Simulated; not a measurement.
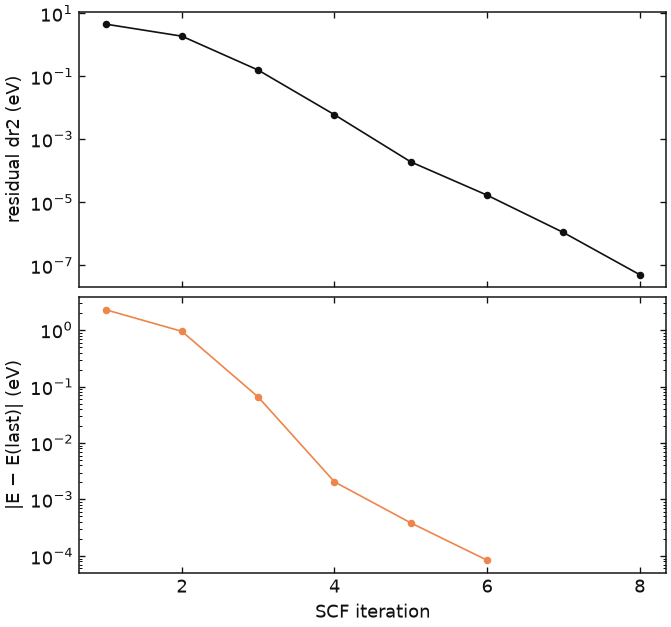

The plot shows the SCF iterations of a calculation: density residual dr2, distance of the Harris–Foulkes energy from its last value. Energy differences below 3 × 10⁻⁶ eV aren't drawn.

CsBr$_{3}$ (4 atoms in the cell), run with an electronic-structure code.

```
crystal:
  lattice:
    - [6.1912104488, 0.0, 0.0]
    - [-3.0956052244, 5.3617455288, 0.0]
    - [0.0, 0.0, 4.8659601408]
  atoms:
    - { symbol: Cs, position: [0.0, 0.0, 0.0] }
    - { symbol: Br, position: [0.5, 0.0, 0.5] }
    - { symbol: Br, position: [0.5, 0.5, 0.5] }
    - { symbol: Br, position: [0.0, 0.5, 0.5] }
basis:
  ecutwfc: 420
kpoints:
  mp_grid: { grid: [12, 12, 10] }
hamiltonian:
  xc: pbe
  hubbard: { sites: [{ species: Cs, l: p, u_eff: -5.0 }] }
scf:
  occupations: { method: gaussian, width: 0.1 }
  max_iter: 80
output:
  forces: true
  eigenvalues: true
  stress: true
```

Launched with:
```bash
dft run input.yaml --threads 1 --pin off --max-ram 2560MiB --backend cpu --events-out ev --progress --plain --runs-dir out
```

Did the calculation converge?

Converged, in 8 iterations. The residual falls at every step.

Read the residual at the first and at the last step drawn.

It starts near 4 and ends near 5 × 10⁻⁸ eV.

Is anything amiss with this input?

The input holds a fault (an enormous or negative U). The SCF closed all the same, which doesn't make the results meaningful for the real system.

Time and hardware: the run behind this (4 atoms in its input) took 29 s of wall time on one thread of Arm Neoverse V1, with a peak memory of 0.76 GiB. The host was shared, so the time is rough. The program was a development build.
